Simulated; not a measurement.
CH$_{8}$BN: several calculations on one system

**1. Relaxation**

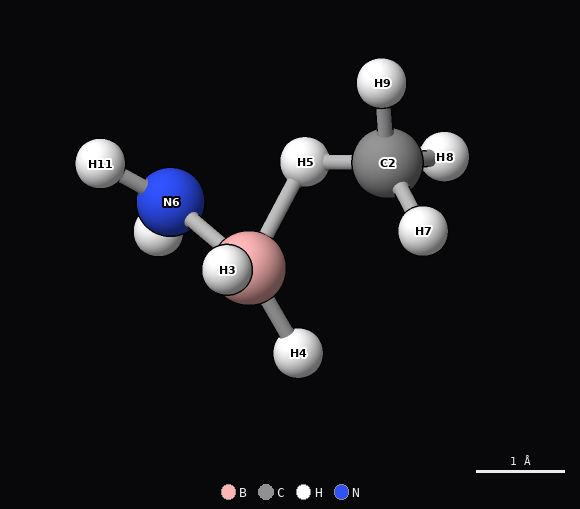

CH₈BN (started from a transition state, displaced along its imaginary mode), before the relaxation. Style: ball-and-stick. Shown at a tilt.

Computed with an electronic-structure code, RKS PBE0-D4/def2-TZVP.

Input
```yaml
crystal:
  periodic: [false, false, false]
  atoms:
    - {symbol: B, position_ang: [-0.668384, -0.452572, -0.218291]}
    - {symbol: C, position_ang: [0.824331, 0.824701, -0.587750]}
    - {symbol: H, position_ang: [-0.356982, -1.301099, -1.026232]}
    - {symbol: H, position_ang: [-1.584412, 0.275261, -0.536005]}
    - {symbol: H, position_ang: [0.466576, 0.283888, 0.254593]}
    - {symbol: N, position_ang: [-0.464074, -0.740941, 1.220189]}
    - {symbol: H, position_ang: [0.413651, 0.824057, -1.614374]}
    - {symbol: H, position_ang: [0.754416, 1.835773, -0.207399]}
    - {symbol: H, position_ang: [1.837038, 0.445853, -0.639647]}
    - {symbol: H, position_ang: [-1.112086, -0.353546, 1.877660]}
    - {symbol: H, position_ang: [-0.110074, -1.641474, 1.477157]}
basis:
  gaussian: {orbitals: def2-TZVP}
hamiltonian: {xc: pbe0, dispersion: d4}
relax: {f_tol: 0.005, max_steps: 200}
```

Command:
```bash
dft run in.yaml --threads 2 --pin off --events-out ev --progress --plain --max-ram 4352MiB
```

Q: What does the optimiser find from here?

A: Over 12 accepted moves (13 points after the start) the energy falls by 38.6 kcal/mol. Largest force component: 2.5 eV/Å at the start, 0.004 eV/Å at the end. The line search rejected the trial step at point 6 of the run, counted from 0. The largest moves after the best rigid fit, 0.96 Å, are those of H5, H8 and H9. By element the largest moves are H 0.96 Å, B 0.84 Å, C 0.79 Å, N 0.78 Å. Near-neighbour distances that change, for instance: B1–H5 1.433 → 3.120 Å, B1–C2 1.999 → 3.630 Å, B1–N6 1.481 → 1.385 Å, C2–H5 1.063 → 1.090 Å. Bonds break: B1–H5 (1.43 → 3.12 Å). Among the angles between lasting bonds that change: H5–C2–H7 127.6° → 109.3°, H5–C2–H8 100.1° → 109.5°, H3–B1–H4 116.1° → 121.9°.

Step by step:

```csv
step,"E − E(0), kcal/mol","largest force component, eV/Å",note
0,0.00,2.5459,
1,-10.55,1.4184,
2,-21.94,0.8292,
3,-32.18,0.6671,
4,-35.34,1.6919,
5,-37.36,0.6117,
6,-33.18,2.7716,rejected
7,-38.26,0.2000,
8,-38.56,0.0328,
9,-38.62,0.0794,
10,-38.63,0.0434,
11,-38.64,0.0350,
12,-38.64,0.0213,
13,-38.64,0.0040,
```

Final geometry:

```xyz
11

B    -1.2796   -0.9911   -0.0166
C     1.4032    1.3337   -0.7755
H    -0.7517   -1.6929   -0.8300
H    -2.0004   -0.0887   -0.3310
H     1.2086    0.8798    0.1960
N    -1.0531   -1.2332    1.3285
H     0.6630    0.9801   -1.4930
H     1.3379    2.4183   -0.6908
H     2.4005    1.0548   -1.1150
H    -1.4661   -0.6856    2.0642
H    -0.4623   -1.9753    1.6631
```

After the run, drawn alike:

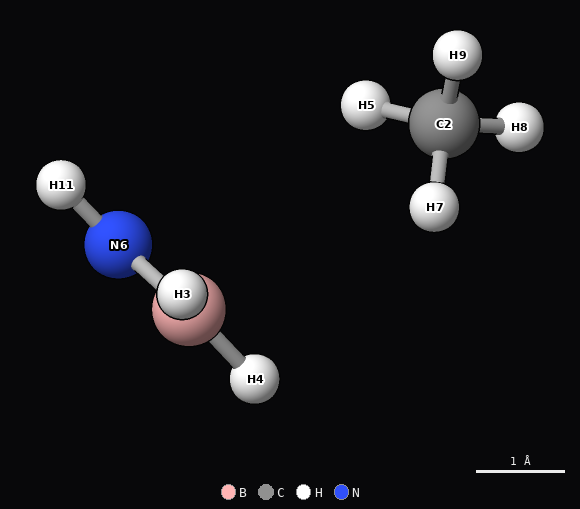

**2. Relaxation**

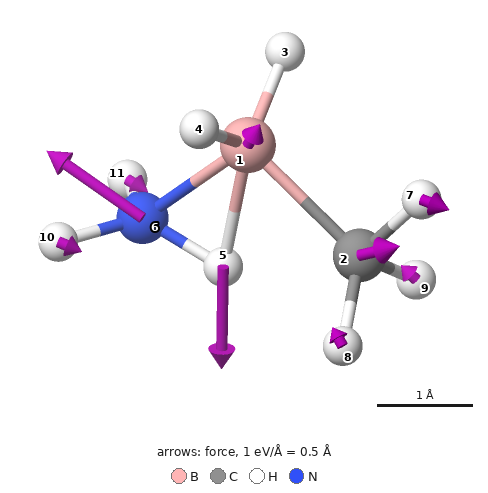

Starting geometry of CH₈BN (started from a transition state, displaced along its imaginary mode) with the computed forces as purple arrows. The picture is a ball-and-stick view, seen at a tilt.

These are results of an electronic-structure code, RKS PBE0-D4/def2-TZVP, not measurements. (force threshold 0.005 eV/Å; at most 200 steps)

Is this structure relaxed? If not, where do the atoms go?

Answer. It isn't relaxed: the largest force vector, on N6, is 2.50 eV/Å. The final displacements have little in common with the starting forces (cosine between the two patterns 0.19). The atom that moves furthest after the best rigid fit is H5 (1.17 Å). By element the largest moves are H 1.17 Å, C 0.22 Å, B 0.12 Å, N 0.10 Å. Among the contacts that change: B1–H5 1.517 → 2.222 Å, B1–C2 1.654 → 1.606 Å, B1–N6 1.666 → 1.649 Å, B1–H3 1.207 → 1.218 Å. Among the angles between lasting bonds that change: B1–N6–H5 63.6° → 110.8°, B1–C2–H7 94.1° → 110.0°, H5–N6–H10 121.3° → 108.2°. Among other motions, groups turn about B1–N6 by about 60°. After 21 accepted moves (24 points after the start) the energy has fallen by 28.9 kcal/mol. Largest force component: 1.7 eV/Å at the start, 0.0014 eV/Å at the end. The line search rejected the trial steps at points 5, 12, 19 of the run, counted from 0. The forces were under the threshold at step 22 (counted from 0), but the run went on from there. The run took 57 s on 2 threads of Arm Neoverse V1, with other jobs on the host.

**3. Reaction**

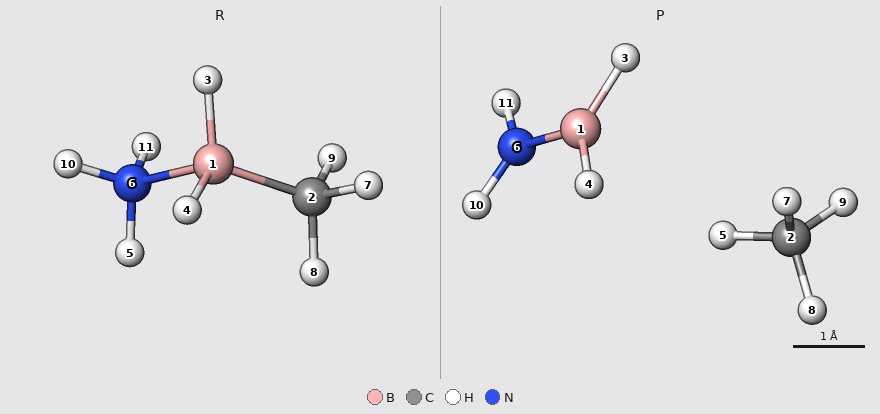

Reactant (R) and product (P) of one elementary step of CH8BN. The picture is a ball-and-stick view, seen from a free direction.

Stationary points at PBE0-D4/def2-TZVP, single-point energies with CCSD(T)/CBS, SPW92 (LDA), wB97X-V (def2-TZVPP where no basis is named). The energies are electronic, without zero-point or thermal terms, and both ends are the minima reached downhill from the saddle, with any fragments still in contact. CCSD(T)/CBS stands for a frozen-core estimate: MP2 correlation extrapolated from def2-TZVPP and def2-QZVPP, CCSD(T) minus MP2 from the smaller set.

Question: What is the transition state like, and how high is the barrier?

Answer: Counted by bonded pieces, R holds CH₈BN and P holds BH₄N + CH₄. From R over the saddle to P, a bond forms: C2–H5 (2.82 → 1.36 → 1.09 Å). Bonds break: B1–C2 (1.61 → 1.83 → 3.63 Å), H5–N6 (1.02 → 1.35 → 3.30 Å). Bonds that stay but change much: B1–N6 (1.65 → 1.57 → 1.39 Å). The saddle has one imaginary mode, 1412i cm⁻¹. With CCSD(T)/CBS the barrier is 44.0 kcal/mol from R and 53.9 kcal/mol from P, and P lies 9.9 kcal/mol below R.

```csv
level,barrier from R (kcal/mol),barrier from P (kcal/mol),P less R (kcal/mol)
CCSD(T)/CBS,44.0,53.9,−9.9
SPW92 (LDA),34.3,34.8,−0.5
wB97X-V,43.2,52.8,−9.6
```

Against CCSD(T)/CBS, wB97X-V comes closest on the barrier from R (−0.8 kcal/mol) and SPW92 (LDA) misses most (−9.7 kcal/mol).

The saddle point in the same view, with dashed sticks for the bonds that form or break:

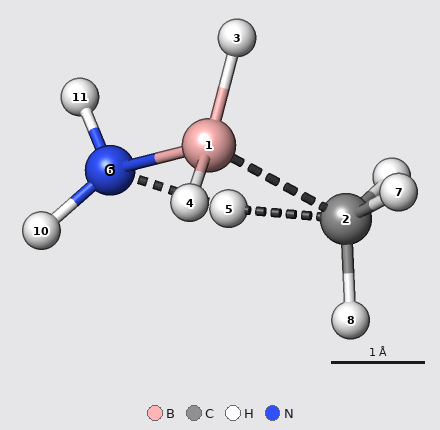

**4. Path**

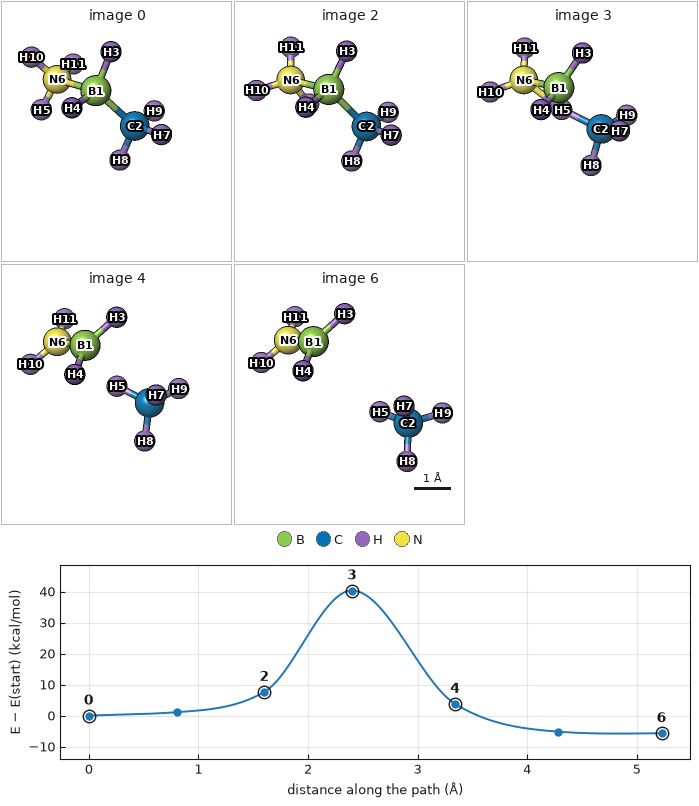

NEB run on CH₈BN. Images are numbered from 0 (start) to 6 (end). A ball-and-stick model, seen from a free direction.

Computed with RKS PBE0-D4/def2-SVP.

Input file:
```yaml
crystal:
  periodic: [false, false, false]
  atoms:
    - {symbol: B, position_ang: [-0.556713, -0.147461, -0.403926]}
    - {symbol: C, position_ang: [0.732937, 0.677930, -0.887941]}
    - {symbol: H, position_ang: [-0.708483, -1.219547, -0.961068]}
    - {symbol: H, position_ang: [-1.588415, 0.498753, -0.375471]}
    - {symbol: H, position_ang: [-0.186978, 0.273219, 1.746320]}
    - {symbol: N, position_ang: [-0.306673, -0.556967, 1.173439]}
    - {symbol: H, position_ang: [0.616103, 0.974599, -1.934553]}
    - {symbol: H, position_ang: [0.895456, 1.607563, -0.325799]}
    - {symbol: H, position_ang: [1.666791, 0.101613, -0.838780]}
    - {symbol: H, position_ang: [-1.093217, -1.083786, 1.538100]}
    - {symbol: H, position_ang: [0.529191, -1.126016, 1.269577]}
basis:
  gaussian: {orbitals: def2-SVP}
hamiltonian: {xc: pbe0, dispersion: d4}
neb:
  images: 5
  climbing: true
  max_iterations: 40
  initial_path: idpp
  final_atoms:
    - {symbol: B, position_ang: [-1.274586, -0.997577, 0.016736]}
    - {symbol: C, position_ang: [1.383539, 1.330690, -0.814982]}
    - {symbol: H, position_ang: [-0.756323, -1.706971, -0.796286]}
    - {symbol: H, position_ang: [-2.005036, -0.102786, -0.297323]}
    - {symbol: H, position_ang: [1.207082, 0.888179, 0.165209]}
    - {symbol: N, position_ang: [-1.025081, -1.221437, 1.360867]}
    - {symbol: H, position_ang: [0.633684, 0.964357, -1.515770]}
    - {symbol: H, position_ang: [1.314088, 2.415916, -0.742831]}
    - {symbol: H, position_ang: [2.376691, 1.052447, -1.167083]}
    - {symbol: H, position_ang: [-1.428966, -0.666631, 2.096248]}
    - {symbol: H, position_ang: [-0.425090, -1.956287, 1.695117]}
```

Launched with:
```bash
dft run in.yaml --threads 2 --pin off --events-out ev --progress --plain --max-ram 4352MiB
```

What happens along the path, and what is the barrier?

Answer. Breaking: B1–C2 (1.61 → 1.83 at the top → 3.63 Å), H5–N6 (1.02 → 1.36 at the top → 3.30 Å). Forming: C2–H5 (2.82 → 1.35 at the top → 1.09 Å). The energy climbs by 40.3 kcal/mol to image 3 and then falls by 46.0 kcal/mol, so the end point sits at −5.7 kcal/mol. The band converged in 21 iterations. The largest component of the band force went from 4.3 to 0.029 eV/Å. The climbing image converged on the top of the path. The largest force component is 0.27 eV/Å at the start and 0.28 eV/Å at the end; unless such forces sit on atoms held in place, that end is no minimum, and the barrier measured from it can be far off.
